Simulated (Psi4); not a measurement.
**Single-point calculation of CHF$_{2}$S (part 1 of 2)**

CHF$_{2}$S, multiplicity 2, SMILES F[C](F)S, computed with CCSD(T)/6-31G, UHF, DKH3 (Psi4 1.11).

The geometry comes from this level: GFN2-xTB.

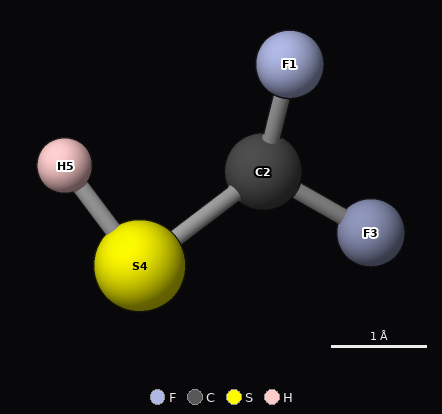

Figure 1. The input geometry (ball-and-stick view, seen at a tilt; atoms are numbered from 1 in the order of the input).

### Results in brief

```tsv
quantity	value
outcome	converged
total energy	−636.156138 hartree
SCF energy	−635.765190 hartree
MP2 energy	−636.131840 hartree
CCSD energy	−636.148341 hartree
correlation energy	−0.390948 hartree
(T) correction	−0.007798 hartree
basis functions	42
T1 diagnostic	0.021
⟨S²⟩	0.758
hardware	1 thread of AMD EPYC (Zen 3), 24 GiB of memory available, shared host
wall time	9.3 s
peak memory	0.2 GiB
```

### Remarks

Settings chosen away from the usual ones: s_orthogonalization set to symmetric; soscf set to true; screening set to schwarz.

### The input (job.py)
```python
import psi4

psi4.set_memory(1600000000)
psi4.set_num_threads(1)
psi4.set_output_file('run.log', False)

m = psi4.geometry("""
0 2
F
C 1 1.341545
F 2 1.33182 1 109.50562
S 2 1.747746 3 115.58665 1 -134.81298
H 4 1.335546 2 93.01503 3 174.57089
symmetry c1
no_reorient
no_com
""")

psi4.set_options({
    'reference': 'uhf',
    'scf_type': 'pk',
    'freeze_core': True,
    's_orthogonalization': 'symmetric',
    'soscf': True,
    'screening': 'schwarz',
    'relativistic': 'dkh',
    'dkh_order': 3,
})

energy_value = psi4.energy("ccsd(t)/6-31G")
print('E =', round(energy_value, 9))
```

Launch command:
```bash
python job.py
```

### Output
```
:19:34:48,34 INFO     [psi4.driver.task_planner:259] PLANNING Atomic:  keywords={'DKH_ORDER': 3, 'FREEZE_CORE': '1', 'REFERENCE': 'UHF', 'RELATIVISTIC': 'DKH', 'SCF_TYPE': 'PK', 'SCREENING': 'SCHWARZ', 'SOSCF': 1, 'S_ORTHOGONALIZATION': 'SYMMETRIC', 'function_kwargs': {}}
:19:34:48,37 INFO     [psi4.driver.driver:531] Compute energy(): method=ccsd(t), basis=6-31g, molecule=default, nre=160.36433638184292

    h
    h
    h

    -----------------------------------------------------------------------

    Memory:     1.5 GiB
    Threads:    1
                ecpint, einsums, f̶o̶r̶t̶e̶, gauxc, gcp, g̶d̶m̶a̶, geometric, g̶p̶u̶_̶d̶f̶c̶c̶,
                i̶n̶t̶e̶g̶r̶a̶t̶o̶r̶x̶x̶, i̶p̶i̶, libefp, m̶d̶i̶, m̶p̶2̶d̶, m̶r̶c̶c̶, ooo,
                o̶p̶e̶n̶f̶e̶r̶m̶i̶o̶n̶p̶s̶i̶4̶, pcmsolver, p̶s̶i̶4̶f̶o̶c̶k̶c̶i̶, p̶s̶i̶x̶a̶s̶,
                p̶y̶e̶i̶n̶s̶u̶m̶s̶, r̶e̶s̶p̶, s̶i̶m̶i̶n̶t̶, s̶n̶s̶m̶p̶2̶,
                v̶2̶r̶d̶m̶_̶c̶a̶s̶s̶c̶f̶

Relativistic analytic gradients are not implemented yet, re-routing to finite differences.

   => Loading Basis Set <=

    Name: 6-31G
    Role: ORBITAL
    Keyword: BASIS

         ---------------------------------------------------------
                                   SCF
                              UHF Reference
                        1 Threads,   1525 MiB Core
         ---------------------------------------------------------

  ==> Geometry <==

    Molecular point group: c1
    Full point group: C1

    Geometry (in Angstrom), charge = 0, multiplicity = 2:

       Center              X                  Y                   Z               Mass
    ------------   -----------------  -----------------  -----------------  -----------------
         F           -0.441156743317    -0.155033992974    -1.442145833415    18.998403162730
         C           -0.441156743317    -0.155033992974    -0.100600833415    12.000000000000
         F           -0.441156743317    -1.410419170776     0.344092957587    18.998403162730
         S            0.677123499556     0.927418784364     0.694610687972    31.972071174400
         H            0.404224463690     1.934878385090    -0.138596601509     1.007825032230

  Running in c1 symmetry.

  Rotational constants: A =      0.34920  B =      0.16077  C =      0.11219 [cm^-1]
  Rotational constants: A =  10468.69588  B =   4819.64322  C =   3363.50481 [MHz]
  Nuclear repulsion =  160.364336381842890

  Charge       = 0
  Multiplicity = 2
  Electrons    = 41
  Nalpha       = 21
  Nbeta        = 20

  ==> Algorithm <==

  SCF Algorithm Type is PK.
  DIIS enabled.
  MOM disabled.
  Fractional occupation disabled.
  Guess Type is SAD.
  Energy threshold   = 1.00e-08
  Density threshold  = 1.00e-08
  Integral threshold = 1.00e-12

  ==> Primary Basis <==

  Basis Set: 6-31G
    Blend: 6-31G
    Number of shells: 24
    Number of basis functions: 42
    Number of Cartesian functions: 42
    Spherical Harmonics?: false
    Max angular momentum: 1

   => Loading Basis Set <=

    Name: (6-31G AUX)
    Role: DECON
    Keyword: BASIS_RELATIVISTIC

  ==> Integral Setup <==

  Using in-core PK algorithm.
   Calculation information:
      Number of atoms:                   5
      Number of AO shells:              24
      Number of primitives:             72
      Number of atomic orbitals:        42
      Number of basis functions:        42

      Integral cutoff                 1.00e-12
      Number of threads:                 1

  Performing in-core PK
  Using 816312 doubles for integral storage.
  We computed 40963 shell quartets total.
  Whereas there are 45150 unique shell quartets.

  ==> DiskJK: Disk-Based J/K Matrices <==

    J tasked:                  Yes
    K tasked:                  Yes
    wK tasked:                  No
    Memory [MiB]:             1144
    Schwarz Cutoff:          1E-12

    Computing 3-order Douglas-Kroll-Hess integrals.
    Adding Douglas-Kroll-Hess corrections to the potential integrals.
    Using symmetric orthogonalization.
  Minimum eigenvalue in the overlap matrix is 1.7010446307E-02.
  Reciprocal condition number of the overlap matrix is 4.4877185611E-03.

  ==> Pre-Iterations <==

  SCF Guess: Superposition of Atomic Densities via on-the-fly atomic UHF (no occupation information).

   -------------------------
    Irrep   Nso     Nmo
   -------------------------
     A         42      42
   -------------------------
    Total      42      42
   -------------------------

  ==> Iterations <==

                        Total Energy        Delta E     RMS |[F,P]|

   @UHF iter SAD:  -635.33237014689075   -6.35332e+02   0.00000e+00
   @UHF iter   1:  -635.66654233543647   -3.34172e-01   9.36379e-03 ADIIS/DIIS
   @UHF iter   2:  -635.74203324012228   -7.54909e-02   5.16930e-03 ADIIS/DIIS
   @UHF iter   3:  -635.76229188433626   -2.02586e-02   1.05698e-03 SOSCF, nmicro=5
   @UHF iter   4:  -635.76517308315420   -2.88120e-03   6.47194e-05 SOSCF, nmicro=5
   @UHF iter   5:  -635.76519043963231   -1.73565e-05   2.69254e-06 SOSCF, nmicro=5
   @UHF iter   6:  -635.76519045398652   -1.43542e-08   1.16232e-07 SOSCF, nmicro=5
   @UHF iter   7:  -635.76519045401483   -2.83080e-11   8.88652e-09 SOSCF, nmicro=conv
  Energy and wave function converged.

  ==> Post-Iterations <==

   @Spin Contamination Metric:   8.491119188E-03
   @S^2 Expected:                7.500000000E-01
   @S^2 Observed:                7.584911192E-01
   @S   Expected:                5.000000000E-01
   @S   Observed:                5.000000000E-01

    Orbital Energies [Eh]
    ---------------------

    Alpha Occupied:

       1A    -92.308674     2A    -26.381314     3A    -26.379780
       4A    -11.476745     5A     -9.076709     6A     -6.717027
       7A     -6.715040     8A     -6.711678     9A     -1.720157
      10A     -1.649738    11A     -1.116086    12A     -0.921983
      13A     -0.798214    14A     -0.789661    15A     -0.768132
      16A     -0.706043    17A     -0.660575    18A     -0.618423
      19A     -0.557838    20A     -0.479711    21A     -0.384696

    Alpha Virtual:

      22A      0.140598    23A      0.195462    24A      0.308928
      25A      0.343455    26A      0.471409    27A      0.491570
      28A      0.503292    29A      0.546663    30A      0.688345
      31A      0.748003    32A      0.766090    33A      1.026511
      34A      1.115730    35A      1.462806    36A      1.495439
      37A      1.558283    38A      1.584340    39A      1.695831
      40A      1.713590    41A      2.326751    42A      2.359403

    Beta Occupied:

       1A    -92.307870     2A    -26.377475     3A    -26.375380
       4A    -11.446049     5A     -9.075816     6A     -6.716423
       7A     -6.714151     8A     -6.709004     9A     -1.703088
      10A     -1.638302    11A     -1.090678    12A     -0.887304
      13A     -0.778754    14A     -0.757019    15A     -0.725811
      16A     -0.670041    17A     -0.658633    18A     -0.604839
      19A     -0.528883    20A     -0.433178

    Beta Virtual:

      21A      0.107925    22A      0.150922    23A      0.214093
      24A      0.343320    25A      0.371869    26A      0.483925
      27A      0.494092    28A      0.510116    29A      0.567273
      30A      0.765985    31A      0.788341    32A      0.803385
      33A      1.031300    34A      1.134510    35A      1.467938
      36A      1.514636    37A      1.560101    38A      1.595026
      39A      1.704707    40A      1.715772    41A      2.333565
      42A      2.371742

    Final Occupation by Irrep:
              A
    DOCC [    20 ]
    SOCC [     1 ]
    NA   [    21 ]
    NB   [    20 ]

  @UHF Final Energy:  -635.76519045401483

   => Energetics <=

    Nuclear Repulsion Energy =            160.3643363818428895
    One-Electron Energy =               -1199.1221286067172969
    Two-Electron Energy =                 402.9926017708596646
    Total Energy =                       -635.7651904540148280

  UHF NO Occupations:
  HONO-2 :   19  A 1.9990022
  HONO-1 :   20  A 1.9981316
  HONO-0 :   21  A 1.0000000
  LUNO+0 :   22  A 0.0018684
  LUNO+1 :   23  A 0.0009978
  LUNO+2 :   24  A 0.0006092
  LUNO+3 :   25  A 0.0005405

Computation Completed

Properties will be evaluated at   0.000000,   0.000000,   0.000000 [a0]

Properties computed using the SCF density matrix

 Multipole Moments:

 ------------------------------------------------------------------------------------
     Multipole            Electronic (a.u.)      Nuclear  (a.u.)        Total (a.u.)
 ------------------------------------------------------------------------------------

 L = 1.  Multiply by 2.5417464519 to convert [e a0] to [Debye]
 Dipole X            :         -1.2014232            1.2291508            0.0277277
 Dipole Y            :         -2.4167575            3.3151399            0.8983825
 Dipole Z            :         -0.8815561            0.9242528            0.0426967
 Magnitude           :                                                    0.8998238

 ------------------------------------------------------------------------------------

	total time  =          1 seconds =       0.02 minutes
   => Loading Basis Set <=

    Name: (6-31G AUX)
    Role: DECON
    Keyword: BASIS_RELATIVISTIC

 MINTS: Wrapper to libmints.

   Calculation information:
      Number of threads:                 1
      Number of atoms:                   5
      Number of AO shells:              24
      Number of SO shells:              24
      Number of primitives:             72
      Number of atomic orbitals:        42
      Number of basis functions:        42

      Number of irreps:                  1
      Integral cutoff                 1.00e-12
      Number of functions per irrep: [  42 ]

 OEINTS: Overlap, kinetic, potential, dipole, and quadrupole integrals
         stored in file 35.

      Computing two-electron integrals...done
      Computed 342834 non-zero two-electron integrals.
        Stored in file 33.

	Wfn Parameters:
	--------------------
	Wavefunction         = CCSD_T
	Number of irreps     = 1
	Number of MOs        = 42
	Number of active MOs = 34
	AO-Basis             = NONE
	Semicanonical        = false
	Reference            = UHF
	Print Level          = 1
```
